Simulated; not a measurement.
# Calculations on H6C2O

Part 1: Relaxation

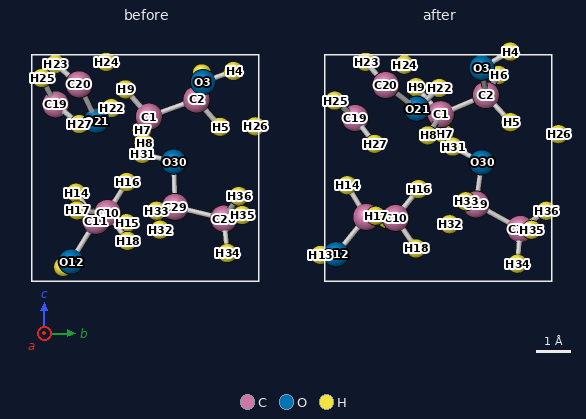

The structure of an amorphous cell of composition H$_{6}$C$_{2}$O before (left) and after (right) a relaxation, at one scale.

Style: ball-and-stick. Shown: the cell of the calculation, along the a axis.

The cell holds 4 CH3CH2OH. The run prepares the start of a later molecular dynamics calculation, from a guessed geometry.

Computed with DFT PBEsol, scalar-relativistic, plane waves, PAW.

Input file:
```yaml
crystal:
  lattice:
    - [6.770809, 0.0, 0.0]
    - [0.0, 6.770809, 0.0]
    - [0.0, 0.0, 6.770809]
  atoms:
    - { symbol: C, position: [0.3693991, 0.5163243, 0.726491] }
    - { symbol: C, position: [0.379833, 0.7262478, 0.8019035] }
    - { symbol: O, position: [0.5739699, 0.7549699, 0.8786809] }
    - { symbol: H, position: [0.5820187, 0.8896179, 0.9275193] }
    - { symbol: H, position: [0.3490738, 0.8305536, 0.6813475] }
    - { symbol: H, position: [0.2678037, 0.7499367, 0.9170028] }
    - { symbol: H, position: [0.2232887, 0.484888, 0.6653479] }
    - { symbol: H, position: [0.4799356, 0.4934837, 0.6113397] }
    - { symbol: H, position: [0.398762, 0.4129623, 0.8467155] }
    - { symbol: C, position: [0.7602775, 0.3341909, 0.3014094] }
    - { symbol: C, position: [0.5458985, 0.2823268, 0.2665448] }
    - { symbol: O, position: [0.5371168, 0.1723912, 0.0869734] }
    - { symbol: H, position: [0.3997555, 0.1384009, 0.0633804] }
    - { symbol: H, position: [0.4885528, 0.1950793, 0.3908787] }
    - { symbol: H, position: [0.4566279, 0.417546, 0.2562432] }
    - { symbol: H, position: [0.7769669, 0.4190958, 0.4377457] }
    - { symbol: H, position: [0.8484553, 0.199677, 0.312833] }
    - { symbol: H, position: [0.8165683, 0.4218799, 0.1783572] }
    - { symbol: C, position: [0.1550795, 0.1051458, 0.7804762] }
    - { symbol: C, position: [-0.022074, 0.2084972, 0.8687874] }
    - { symbol: O, position: [-0.1358662, 0.2843915, 0.7084744] }
    - { symbol: H, position: [-0.2501254, 0.3511173, 0.7639052] }
    - { symbol: H, position: [-0.1092046, 0.1041198, 0.9575184] }
    - { symbol: H, position: [0.0263538, 0.3280952, 0.9673301] }
    - { symbol: H, position: [0.2487812, 0.0433486, 0.8965627] }
    - { symbol: H, position: [0.1066679, -0.0143553, 0.6836484] }
    - { symbol: H, position: [0.2420656, 0.2093544, 0.6934485] }
    - { symbol: C, position: [0.0956039, 0.8469605, 0.2765963] }
    - { symbol: C, position: [0.0645526, 0.6319254, 0.3281666] }
    - { symbol: O, position: [-0.0031612, 0.6251495, 0.5276103] }
    - { symbol: H, position: [-0.0235246, 0.4873822, 0.5620424] }
    - { symbol: H, position: [-0.0442506, 0.5654731, 0.2276403] }
    - { symbol: H, position: [0.2035431, 0.5497394, 0.311235] }
    - { symbol: H, position: [0.147858, 0.8621762, 0.1245668] }
    - { symbol: H, position: [-0.0428818, 0.9280443, 0.2923109] }
    - { symbol: H, position: [0.204618, 0.9123293, 0.3758065] }
basis:
  ecutwfc: 420.0
kpoints:
  mp_grid: { grid: [1, 1, 1] }
hamiltonian:
  xc: pbesol
scf:
  occupations: { method: fermi_dirac, width: 0.02 }
  lower_state_search: "off"
relax:
  f_tol: 0.3
  max_steps: 15
  adjacent_minimum: "off"
```

Launched with:
```bash
dft run input.yaml --threads 1 --pin off --max-ram 3072MiB --backend cpu --events-out ev --progress --plain --runs-dir out
```

Question: What changed between the two?

Answer: H22 moves most: 1.27 Å along [1 2 1]. By element the largest moves are H 1.27 Å, O 0.90 Å, C 0.73 Å. The lattice vectors keep their values. Near-neighbour distances that change, for instance: O30–H31 0.971 → 1.000 Å, C29–O30 1.427 → 1.402 Å, O21–H22 0.971 → 0.994 Å, C29–H33 1.099 → 1.117 Å. Among the angles between lasting bonds that change: C29–O30–H31 107.7° → 112.7°, C20–O21–H22 107.7° → 111.1°, C20–C19–H26 110.0° → 112.4°. The energy falls by 1.593 eV per cell of the calculation in 9 geometry steps. The largest force component left free by the constraints goes from 1.1 to 0.2 eV/Å. The forces were under the threshold at step 4 (counted from 0), but the run went on from there.

Limits of the set-up: the periodic images lie only 6.8 Å apart, so the values are limited by the cell's size.

Part 2: Dynamics

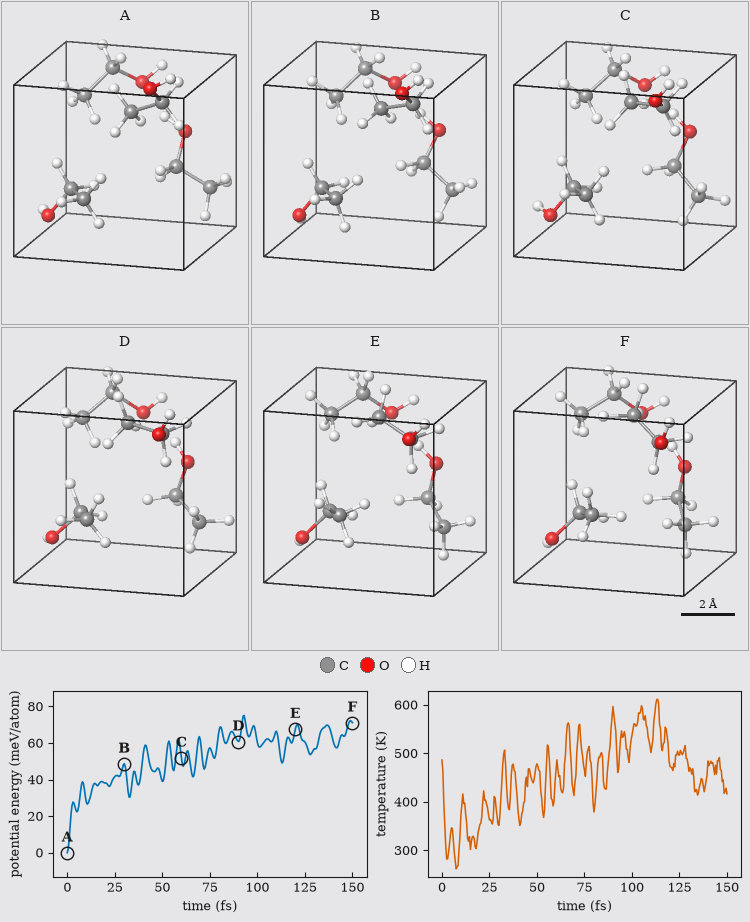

Molecular dynamics of a periodic cell with 4 CH3CH2OH at 0.986 g/cm³, 150 fs long. Frames (A at 0 fs, B at 30 fs, C at 60 fs, D at 90 fs, E at 120 fs, F at 150 fs) and the history of the run. Style: ball-and-stick. Shown: the simulation cell, slightly off an axis. Atoms that leave the cell re-enter on the other side.

These are results of an electronic-structure code, DFT PBEsol, scalar-relativistic, plane waves, PAW, not measurements. Run with plane-wave cutoff 420 eV; k-point mesh 1 × 1 × 1; Fermi-Dirac smearing 0.02 eV; Langevin thermostat (NVT); set temperature 500 K; time step 0.5 fs; friction 0.02 per fs.

Input
```yaml
crystal:
  lattice:
    - [6.770809, 0.0, 0.0]
    - [0.0, 6.770809, 0.0]
    - [0.0, 0.0, 6.770809]
  atoms:
    - { symbol: C, position: [0.42789764, 0.51171115, 0.73700883] }
    - { symbol: C, position: [0.48021956, 0.71038058, 0.82082349] }
    - { symbol: O, position: [0.65123199, 0.69223571, 0.94191238] }
    - { symbol: H, position: [0.66670176, 0.81782696, 1.01304686] }
    - { symbol: H, position: [0.50641785, 0.81939699, 0.70173884] }
    - { symbol: H, position: [0.35364467, 0.76507197, 0.90999535] }
    - { symbol: H, position: [0.29162747, 0.5253514, 0.64943667] }
    - { symbol: H, position: [0.54831347, 0.45437571, 0.64387297] }
    - { symbol: H, position: [0.40392025, 0.40295916, 0.85615187] }
    - { symbol: C, position: [0.68850695, 0.31218644, 0.27951582] }
    - { symbol: C, position: [0.50933283, 0.18269517, 0.28377039] }
    - { symbol: O, position: [0.51576456, 0.04969021, 0.11906425] }
    - { symbol: H, position: [0.38844315, -0.01919033, 0.11660443] }
    - { symbol: H, position: [0.50221951, 0.09855395, 0.42382079] }
    - { symbol: H, position: [0.37386399, 0.2743778, 0.27445128] }
    - { symbol: H, position: [0.68839946, 0.41325595, 0.40678865] }
    - { symbol: H, position: [0.82456732, 0.2239823, 0.2892964] }
    - { symbol: H, position: [0.69067881, 0.40271097, 0.14485693] }
    - { symbol: C, position: [0.09587968, 0.13348497, 0.720421] }
    - { symbol: C, position: [-0.00524102, 0.26854418, 0.86576582] }
    - { symbol: O, position: [-0.12702514, 0.40527624, 0.76122446] }
    - { symbol: H, position: [-0.18555649, 0.50423625, 0.85247944] }
    - { symbol: H, position: [-0.09702551, 0.18043629, 0.96801813] }
    - { symbol: H, position: [0.10526753, 0.35052323, 0.95505092] }
    - { symbol: H, position: [0.20883352, 0.04398477, 0.79677414] }
    - { symbol: H, position: [-0.00781916, 0.0305333, 0.64887316] }
    - { symbol: H, position: [0.17364725, 0.21955878, 0.60644717] }
    - { symbol: C, position: [0.05730169, 0.86198243, 0.23120367] }
    - { symbol: C, position: [0.07100547, 0.66661601, 0.3392756] }
    - { symbol: O, position: [-0.0182406, 0.69211372, 0.52439124] }
    - { symbol: H, position: [-0.04261052, 0.56404554, 0.59394631] }
    - { symbol: H, position: [-0.00338023, 0.54996299, 0.25177968] }
    - { symbol: H, position: [0.22917494, 0.62204552, 0.35316727] }
    - { symbol: H, position: [0.10959719, 0.84931068, 0.07751735] }
    - { symbol: H, position: [-0.09791822, 0.91117884, 0.22724461] }
    - { symbol: H, position: [0.14069754, 0.97706055, 0.31110414] }
basis:
  ecutwfc: 420.0
kpoints:
  mp_grid: { grid: [1, 1, 1] }
hamiltonian:
  xc: pbesol
scf:
  occupations: { method: fermi_dirac, width: 0.02 }
  lower_state_search: "off"
md:
  timestep: 0.5
  n_steps: 300
  ensemble: nvt_langevin
  temperature: 500.0
  initial_velocities: maxwell_boltzmann
  seed: 75434
  friction: 0.02
```

Run as
```bash
dft run input.yaml --threads 1 --pin off --max-ram 3072MiB --backend cpu --events-out ev --progress --plain --runs-dir out
```

Question: Describe the run.

Answer: Root-mean-square distances from the starting positions over the second half, with the common drift of all atoms taken out: H 0.88 Å, O 0.56 Å, C 0.50 Å. The heavy atoms stay within a fraction of a molecule's size of their starting places; so short a run doesn't tell a liquid from a solid. The mean temperature in the second half is 497 K (standard deviation 51 K). The potential energy in the second half lies on average 62.6 meV per atom above the first frame.

Limits of the set-up: the periodic images lie only 6.8 Å apart, so the values are limited by the cell's size.

Part 3: Dynamics

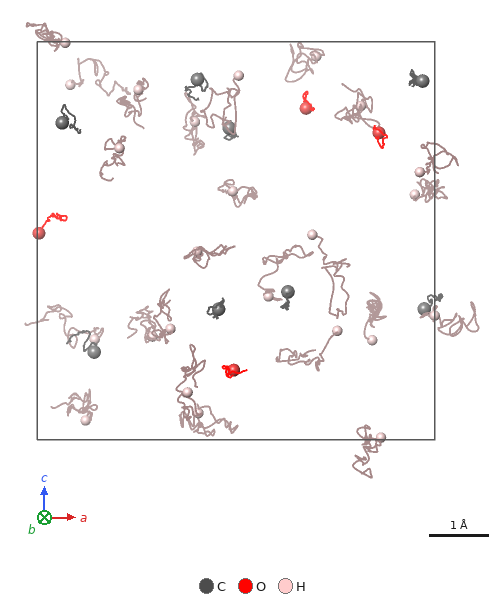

Molecular dynamics of a periodic cell with 4 CH3CH2OH at 0.986 g/cm³, 200 fs long. It starts from the last geometry of an earlier run, with fresh velocities. Lines trace each atom's path, in the colour of its element; spheres stand at the starting positions. Seen along the b axis in the simulation cell.

These are results of an electronic-structure code, DFT PBEsol, scalar-relativistic, plane waves, PAW, not measurements. Run with plane-wave cutoff 420 eV; k-point mesh 1 × 1 × 1; Fermi-Dirac smearing 0.02 eV; Langevin thermostat (NVT); set temperature 500 K; time step 0.5 fs; friction 0.05 per fs.

Input file:
```yaml
crystal:
  lattice:
    - [6.770809, 0.0, 0.0]
    - [0.0, 6.770809, 0.0]
    - [0.0, 0.0, 6.770809]
  atoms:
    - { symbol: C, position: [0.40293101, 0.52784624, 0.90547185] }
    - { symbol: C, position: [0.48295847, 0.69911816, 0.7833858] }
    - { symbol: O, position: [0.67615941, 0.77281464, 0.83286444] }
    - { symbol: H, position: [0.70171627, 0.82777545, 0.96348611] }
    - { symbol: H, position: [0.49195262, 0.66980894, 0.62477233] }
    - { symbol: H, position: [0.39659864, 0.84136645, 0.79889478] }
    - { symbol: H, position: [0.25461611, 0.50572972, 0.87972077] }
    - { symbol: H, position: [0.50681861, 0.37891391, 0.91519863] }
    - { symbol: H, position: [0.40535395, 0.58058227, 1.06648315] }
    - { symbol: C, position: [0.63048376, 0.34936214, 0.37137841] }
    - { symbol: C, position: [0.45610492, 0.22492274, 0.32774434] }
    - { symbol: O, position: [0.49422079, 0.07306436, 0.17451697] }
    - { symbol: H, position: [0.37818806, 0.01349224, 0.11853486] }
    - { symbol: H, position: [0.40224796, 0.1624338, 0.47267949] }
    - { symbol: H, position: [0.33508881, 0.32706924, 0.27851063] }
    - { symbol: H, position: [0.58170958, 0.50723335, 0.36001203] }
    - { symbol: H, position: [0.69189359, 0.34270275, 0.51502671] }
    - { symbol: H, position: [0.75472658, 0.3352181, 0.2733667] }
    - { symbol: C, position: [0.0628874, 0.11210158, 0.7964549] }
    - { symbol: C, position: [-0.03082132, 0.27638651, 0.9016189] }
    - { symbol: O, position: [-0.14065165, 0.40301754, 0.77130017] }
    - { symbol: H, position: [-0.18567971, 0.52353029, 0.83874987] }
    - { symbol: H, position: [-0.13535619, 0.21062473, 1.00498998] }
    - { symbol: H, position: [0.07061041, 0.36910465, 0.99761029] }
    - { symbol: H, position: [0.0833633, -0.00494523, 0.89206501] }
    - { symbol: H, position: [-0.03782206, 0.06034623, 0.67255925] }
    - { symbol: H, position: [0.20687532, 0.17057345, 0.73272446] }
    - { symbol: C, position: [0.14319759, 0.74766284, 0.22006378] }
    - { symbol: C, position: [-0.02659397, 0.65355228, 0.3285375] }
    - { symbol: O, position: [0.00420726, 0.70354659, 0.51880691] }
    - { symbol: H, position: [-0.05045406, 0.61199534, 0.61612571] }
    - { symbol: H, position: [-0.15756512, 0.69271502, 0.24985484] }
    - { symbol: H, position: [-0.00053812, 0.48491207, 0.31163371] }
    - { symbol: H, position: [0.12187577, 0.74608152, 0.04802828] }
    - { symbol: H, position: [0.14461033, 0.91450814, 0.25199745] }
    - { symbol: H, position: [0.29012361, 0.6894821, 0.25898294] }
basis:
  ecutwfc: 420.0
kpoints:
  mp_grid: { grid: [1, 1, 1] }
hamiltonian:
  xc: pbesol
scf:
  occupations: { method: fermi_dirac, width: 0.02 }
  lower_state_search: "off"
md:
  timestep: 0.5
  n_steps: 400
  ensemble: nvt_langevin
  temperature: 500.0
  initial_velocities: maxwell_boltzmann
  seed: 395881
  friction: 0.05
```

Launched with:
```bash
dft run input.yaml --threads 1 --pin off --max-ram 3072MiB --backend cpu --events-out ev --progress --plain --runs-dir out
```

How do the atoms move?

In the second half of the run the atoms are, in the root-mean-square, this far from where they began (common drift taken out): H 0.71 Å, C 0.37 Å, O 0.32 Å. The heavy atoms stay within a fraction of a molecule's size of their starting places, while the hydrogen atoms travel further, as molecules turn; so short a run doesn't tell a liquid from a solid. Over the second half the temperature averages 484 K (spread ±58 K). The potential energy in the second half lies on average 11.8 meV per atom below the first frame.

Limits of the set-up: the periodic images lie only 6.8 Å apart, so the values are limited by the cell's size.

The run took 11 min on 1 thread of Arm Neoverse V2, on a shared host, peak memory 0.41 GiB.
